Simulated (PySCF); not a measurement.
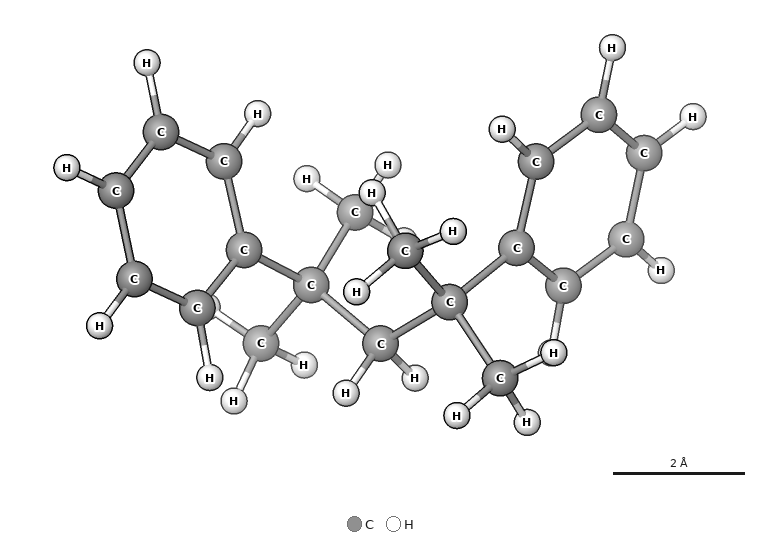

Fig. 1: The input geometry (ball-and-stick view, seen at a tilt). Bond lengths as drawn: C–C 1.38 to 1.55 Å and C–H 1.08 to 1.09 Å.

**Run report: C19H24, NMR shielding calculation**

The run: NMR shielding calculation of C19H24, SMILES CC(C)(CC(C)(C)c1ccccc1)c1ccccc1. Method and program: GIAO wB97X-D/6-31G* NMR shielding, non-relativistic, gas phase (PySCF 2.14.0).

The geometry comes from this level: GFN2-xTB. Figures and captions count atoms from 1; the log counts them from 0 in places.

What the program printed:
```
coarse grid: 35520 points
cycle   1  E = -738.2948041489  dE =  4.104e+00  |g| = 4.835e-01  |ddm| = 6.174e+00
cycle   2  E = -738.3465463168  dE = -5.174e-02  |g| = 2.837e-01  |ddm| = 9.302e-01
cycle   3  E = -738.3667354778  dE = -2.019e-02  |g| = 4.043e-02  |ddm| = 3.181e-01
cycle   4  E = -738.3672455392  dE = -5.101e-04  |g| = 7.704e-03  |ddm| = 8.136e-02
cycle   5  E = -738.3672589423  dE = -1.340e-05  |g| = 3.284e-03  |ddm| = 1.269e-02
cycle   6  E = -738.3672619397  dE = -2.997e-06  |g| = 8.421e-04  |ddm| = 5.092e-03
final grid: 341880 points
cycle   7  E = -738.2052814349  dE = -3.459e-04  |g| = 8.350e-03  |ddm| = 8.928e-02
cycle   8  E = -738.2052948778  dE = -1.344e-05  |g| = 5.731e-03  |ddm| = 1.602e-02
cycle   9  E = -738.2053031403  dE = -8.262e-06  |g| = 8.785e-04  |ddm| = 6.772e-03
cycle  10  E = -738.2053032732  dE = -1.329e-07  |g| = 6.867e-04  |ddm| = 1.939e-03
cycle  11  E = -738.2053033970  dE = -1.238e-07  |g| = 6.619e-05  |ddm| = 8.021e-04
cycle  12  E = -738.2053033985  dE = -1.462e-09  |g| = 2.799e-05  |ddm| = 1.208e-04
cycle  13  E = -738.2053033987  dE = -2.901e-10  |g| = 9.531e-06  |ddm| = 5.088e-05
```

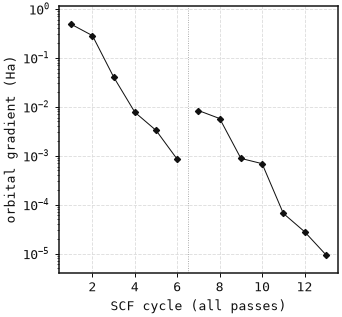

Fig. 2: Convergence of the self-consistent field: orbital gradient against the SCF cycle. The dotted line marks the change from a coarse to the final integration grid. The first 6 cycles use a coarse grid, the final grid takes over at cycle 7, and the field converges after 13 cycles in all.

```
converged SCF energy = -738.2053033987

GIAO shielding tensors (ppm)
atom      isotropic    diamagn.    paramagn.     s11        s22        s33       span
  0 C      168.336     257.258     -88.922    161.023    166.925    177.060     16.037
  1 C      159.343     242.854     -83.511    152.039    161.715    164.274     12.235
  2 C      159.781     251.240     -91.459    140.927    149.185    189.230     48.303
  3 C      141.095     251.443    -110.348    130.010    132.285    160.991     30.981
  4 C      159.328     242.325     -82.996    152.039    161.670    164.276     12.237
  5 C      168.343     256.608     -88.265    161.068    166.888    177.074     16.005
  6 C      159.770     250.707     -90.938    140.897    149.187    189.225     48.328
  7 C       51.959     254.405    -202.446    -30.254      4.047    182.085    212.339
  8 C       76.207     265.262    -189.055    -19.798     61.636    186.782    206.580
  9 C       73.203     258.082    -184.879    -25.369     59.690    185.287    210.656
 10 C       76.656     256.459    -179.803    -18.319     60.548    187.740    206.059
 11 C       73.745     257.640    -183.895    -24.863     60.626    185.472    210.335
 12 C       74.715     266.257    -191.542    -21.652     58.845    186.953    208.605
 13 C       51.961     254.521    -202.560    -30.234      4.025    182.092    212.326
 14 C       76.219     265.585    -189.366    -19.776     61.646    186.786    206.562
 15 C       73.197     258.045    -184.848    -25.375     59.692    185.275    210.649
 16 C       76.652     256.292    -179.641    -18.323     60.547    187.730    206.053
 17 C       73.736     257.427    -183.691    -24.885     60.635    185.457    210.342
 18 C       74.714     266.307    -191.593    -21.646     58.840    186.947    208.593
 19 H       32.162      38.711      -6.549     27.418     32.792     36.275      8.857
 20 H       31.309      40.887      -9.579     24.990     31.338     37.599     12.610
 21 H       31.482      36.812      -5.330     28.137     29.095     37.215      9.078
 22 H       31.525      32.606      -1.081     27.822     29.091     37.662      9.840
 23 H       31.376      33.768      -2.392     27.081     29.532     37.516     10.434
 24 H       30.973      33.889      -2.915     26.537     29.814     36.568     10.031
 25 H       29.941      39.320      -9.379     26.119     30.890     32.815      6.696
 26 H       29.941      39.262      -9.321     26.119     30.890     32.812      6.694
 27 H       32.160      38.173      -6.013     27.423     32.791     36.266      8.844
 28 H       31.481      36.262      -4.781     28.135     29.092     37.216      9.081
 29 H       31.311      40.381      -9.070     24.990     31.337     37.606     12.616
 30 H       31.376      33.402      -2.026     27.083     29.529     37.515     10.431
 31 H       31.524      32.128      -0.603     27.825     29.087     37.661      9.835
 32 H       30.973      33.453      -2.480     26.530     29.820     36.570     10.040
 33 H       25.205      38.235     -13.030     20.723     22.415     32.477     11.754
 34 H       25.070      28.791      -3.721     21.154     25.537     28.520      7.366
 35 H       25.184      24.739       0.445     21.495     26.653     27.404      5.909
 36 H       24.990      28.034      -3.044     21.066     25.471     28.433      7.367
 37 H       24.786      37.424     -12.638     20.737     21.916     31.707     10.969
 38 H       25.204      38.610     -13.406     20.721     22.416     32.476     11.755
 39 H       25.069      28.840      -3.771     21.153     25.535     28.518      7.365
 40 H       25.183      24.435       0.748     21.494     26.652     27.403      5.909
 41 H       24.988      27.684      -2.696     21.065     25.468     28.432      7.367
 42 H       24.786      37.427     -12.641     20.737     21.916     31.707     10.970
```

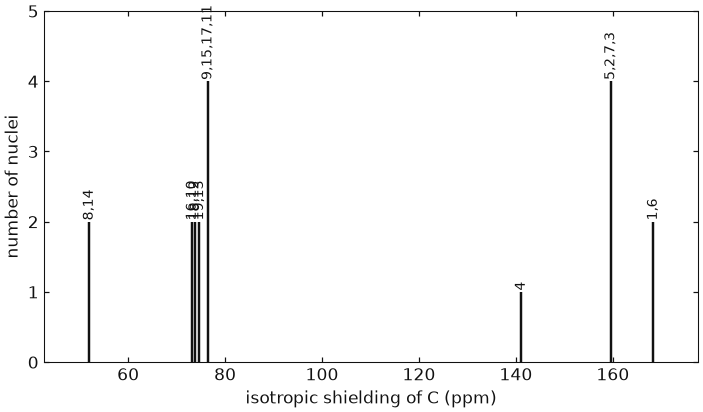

Fig. 3: Isotropic shieldings of the carbon nuclei in this fixed geometry, labelled by atom number; shielding grows to the right, so chemical shift grows to the left. The least shielded is C8 (52.0 ppm), the most shielded C6 (168.3 ppm).

This output came from the following input.

Input file:
```
{"job": {"xc": "wB97X-D", "basis": "6-31G*", "kind": "nmr", "pop": false}, "charge": 0, "multiplicity": 1}
C      0.084655     1.304133     1.213583
C      0.998566     0.109522     0.933875
C      1.764597    -0.187294     2.238655
C      0.167530    -1.151311     0.600327
C     -0.851386    -1.120345    -0.562673
C     -0.170439    -0.714290    -1.871140
C     -1.365192    -2.561849    -0.750895
C     -2.063623    -0.261018    -0.238580
C     -2.509416     0.757546    -1.073565
C     -3.636545     1.499499    -0.762159
C     -4.351903     1.238459     0.391353
C     -3.930284     0.219668     1.227446
C     -2.805607    -0.518948     0.911912
C      2.043204     0.404378    -0.131364
C      2.160858     1.645353    -0.747436
C      3.144955     1.887903    -1.691201
C      4.042278     0.896151    -2.040120
C      3.948331    -0.340991    -1.427459
C      2.965245    -0.578077    -0.485432
H     -0.663075     1.027028     1.953495
H     -0.439918     1.632364     0.321887
H      0.660963     2.136256     1.613365
H      2.441488     0.632708     2.469730
H      1.068845    -0.301901     3.067320
H      2.351575    -1.098252     2.157387
H      0.861420    -1.966758     0.387969
H     -0.368088    -1.424529     1.511401
H      0.707266    -1.335792    -2.034803
H     -0.846943    -0.859825    -2.711187
H      0.156943     0.320371    -1.854933
H     -0.558757    -3.209393    -1.088970
H     -2.157249    -2.582172    -1.496721
H     -1.762502    -2.967099     0.175836
H     -1.979019     0.992877    -1.982347
H     -3.955826     2.287087    -1.429874
H     -5.230017     1.818189     0.634585
H     -4.481635    -0.003428     2.129851
H     -2.508403    -1.311982     1.582358
H      1.480300     2.445291    -0.503435
H      3.208457     2.862040    -2.155036
H      4.808552     1.085076    -2.777346
H      4.646053    -1.126049    -1.682488
H      2.924931    -1.552379    -0.020871
```

The first line tells a small driver script what to run in PySCF; the rest is the geometry in Å.

Run as:
```bash
OMP_NUM_THREADS=1 python <driver script> task.json out
```

Summary:

| quantity | value |
| --- | --- |
| outcome | converged |
| total energy | −738.205303 hartree |
| HOMO | −8.27 eV |
| LUMO | 2.01 eV |
| dipole moment | 0.19 D |
| isotropic shielding, C | 52.0 to 168.3 ppm |
| isotropic shielding, H | 24.8 to 32.2 ppm |
| hardware | 1 CPU thread, shared host |
| wall time | 4.3 min |
| peak memory | 2.3 GiB |

Hardware used: one thread of Arm Neoverse V1. The machine was shared with other jobs.
